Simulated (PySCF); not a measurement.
# PBE/6-311+G(d,p) run of HNO3 (peroxynitrous acid)

What is the energy change on altering one bond length of HNO3 (peroxynitrous acid) at PBE/6-311+G**? The job is set up through a Python script.

The calculation is run with PySCF 2.14.0.

1 further run of the same task is left out (set aside as unsound or not needed). Runs told in other sessions of the task aren't counted.

## (1) The system as given

The species is HNO3 (5 atoms), meant as a singlet with charge 0. As SMILES, `O=NOO`. Geometry: relaxed at GFN2-xTB. This is one conformer, not always the lowest.

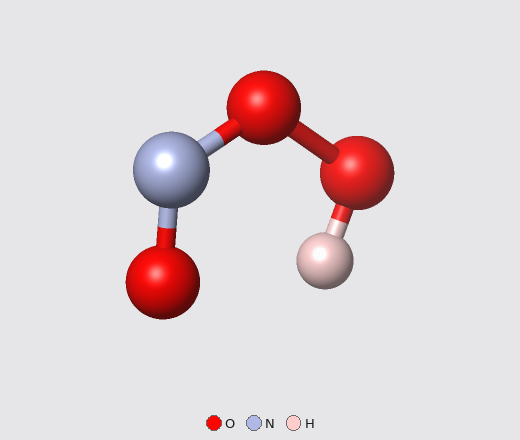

The structure, seen from a chosen angle (oxygen red, nitrogen light blue, hydrogen pink).

## (2) A single-point energy at PBE/6-311+G(d,p)

Input file geometry.xyz:

```xyz
5

O      0.065910    -0.913420     1.047340
N     -0.887330    -0.616080     0.379900
O     -0.768700     0.249290    -0.545570
O      0.510450     0.860430    -0.776300
H      1.079670     0.419780    -0.105350
```

Input file calc.py:

```python
from pyscf import gto, dft

system = gto.M(
    atom='geometry.xyz',
    basis='6-311+g**',
    verbose=4,
    max_memory=1860,
)

calc0 = dft.RKS(system)
calc0.xc = 'pbe'
calc0.grids.level = 5
calc0.conv_tol = 1e-10
calc0.kernel()
if not calc0.converged:
    calc0 = calc0.newton().run(calc0.mo_coeff, calc0.mo_occ)

etot = calc0.e_tot
print('Final energy', etot)
```

The run is started by

```
OMP_NUM_THREADS=1 python calc.py
```

What it wrote:

```text
PySCF version 2.14.0

[... 80 lines left out ...]
converged SCF energy = -280.663192454931
Final energy -280.66319245493094
```

Wall time 16 s (1 thread of Arm Neoverse V2, shared host); peak memory 0.46 GiB.

## (3) The distorted shape at the same level

Input file input.py:

```python
from pyscf import gto, dft

mol = gto.M(
    atom='''
O     -1.083990    -2.303519     2.197179
N     -2.885353    -1.741628     0.935900
O     -2.661175    -0.106316    -0.812985
O      0.964611     1.625977    -1.466994
H      2.040281     0.793269    -0.199083
''',
    unit='bohr',
    max_memory=1860,
    charge=0,
    basis='6-311+g**',
    verbose=3,
)

mf = dft.RKS(mol)
mf.xc = 'pbe'
mf.grids.level = 5
mf.conv_tol = 1e-10
mf.kernel()
if not mf.converged:
    mf = mf.newton().run(mf.mo_coeff, mf.mo_occ)

e_tot = mf.e_tot
print('Final energy', e_tot)
```

The run is started by

```
OMP_NUM_THREADS=1 python input.py
```

What it wrote:

```text
converged SCF energy = -280.636309511895
Final energy -280.6363095118951
```

Wall time 23 s (1 thread of Arm Neoverse V2, shared host); peak memory 0.46 GiB.

## (4) What came out

Level: PBE/6-311+G**.

| quantity | value |
| --- | --- |
| first shape: total energy | -280.66319 Eh |
| first shape: dipole moment | 0.87 D |
| first shape: HOMO energy | -7.38 eV |
| first shape: LUMO energy | -3.62 eV |
| first shape: HOMO–LUMO gap | 3.76 eV |
| distorted shape: total energy | -280.63631 Eh |
| distorted shape: dipole moment | 1.96 D |
| distorted shape: HOMO energy | -7.28 eV |
| distorted shape: LUMO energy | -6.66 eV |
| distorted shape: HOMO–LUMO gap | 0.63 eV |
| energy change with the O3–O4 bond stretched from 1.436 to 2.154 Å | 0.732 eV |

What this shows: One bond (distorted shape) is far stretched, which a spin-restricted single reference describes badly; a broken-symmetry solution may lie lower. With the O3–O4 bond stretched from 1.436 to 2.154 Å the energy rises by 0.73 eV (70.6 kJ/mol). The first shape isn't relaxed at this level, so the change isn't measured from a minimum. A restricted reference can't describe the breaking bond well at this length. Mulliken charges (first shape) run from -0.23 on N2 to +0.29 on O3; in a basis this large or diffuse they mean little.
